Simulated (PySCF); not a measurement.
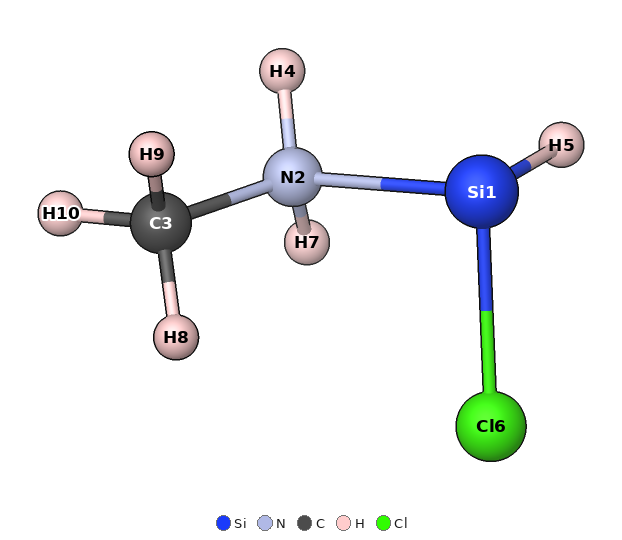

The atoms are numbered. The geometry was computed by an optimisation with PBE0-D4/def2-TZVP. No frequency run is at hand to confirm it as a minimum.

### How are the neighbours of atom 2 arranged?

N2 has 4 neighbours (Si1 at 2.01, C3 at 1.47, H4 at 1.02, H7 at 1.02 Å); the arrangement is tetrahedral.

### What is the geometry at Si1?

Si1 has 3 neighbours (N2 at 2.01, H5 at 1.53, Cl6 at 2.16 Å); the arrangement is trigonal pyramidal.

### How are the neighbours of atom 3 arranged?

C3 has 4 neighbours (N2 at 1.47, H8 at 1.09, H9 at 1.09, H10 at 1.09 Å); the arrangement is tetrahedral.

### What is the dihedral angle Cl6–Si1–N2–C3?

81° in size, that is about perpendicular.

Timing: the PBE0-D4/def2-TZVP run behind this (10 atoms in its input) took 8.4 min (wall time) on 4 threads of Intel Xeon at 2.5 GHz. The host was shared with other jobs, which can slow a run.
